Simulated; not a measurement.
# Electron bands of 1T-SnS₂ bilayer

1T-SnS₂ bilayer, a = 3.666 Å in the plane. These bands were calculated with the PBE functional (a plane-wave cutoff of 420 eV and 18 × 18 × 1 k-points). Zero is the top of the valence band.

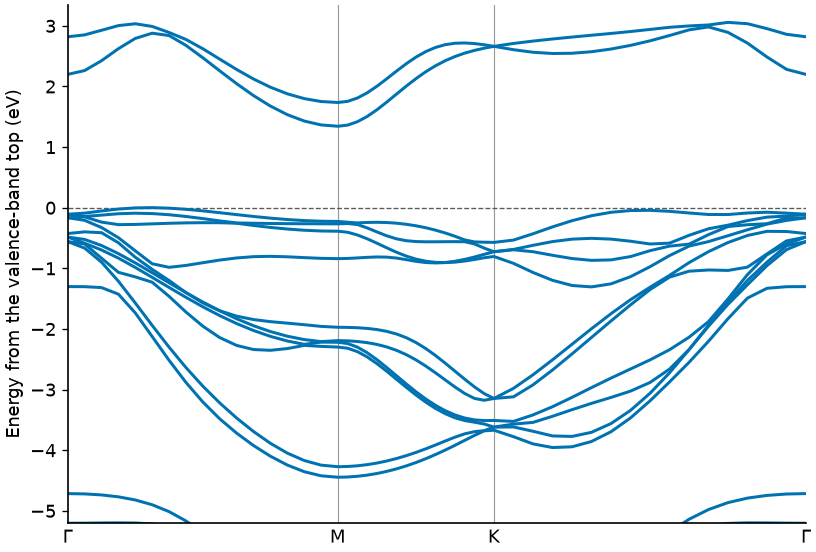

On the lines shown, the highest filled state is between Γ and M (about 31 % of the way from Γ), the lowest empty one at M. That makes an indirect gap of 1.34 eV. Vertical transitions start at 1.57 eV, at M. The uppermost set of filled bands, ten in number, spans 4.4 eV on these lines. PBE as a rule gives too small a gap, so the measured one is probably larger. Spin–orbit coupling is left out.

| point | highest filled (eV) | lowest empty (eV) | difference (eV) |
| --- | --- | --- | --- |
| Γ | −0.11 | 2.20 | 2.31 |
| M | −0.23 | 1.34 | 1.57 |
| K | −0.57 | 2.66 | 3.23 |

Run time: 31 s on 4 threads of Arm Neoverse V1, shared host (SCF, bands and DOS, PBE-D3(BJ), SnS2, 6 atoms, k-mesh 18×18×1, cutoff 420 eV).
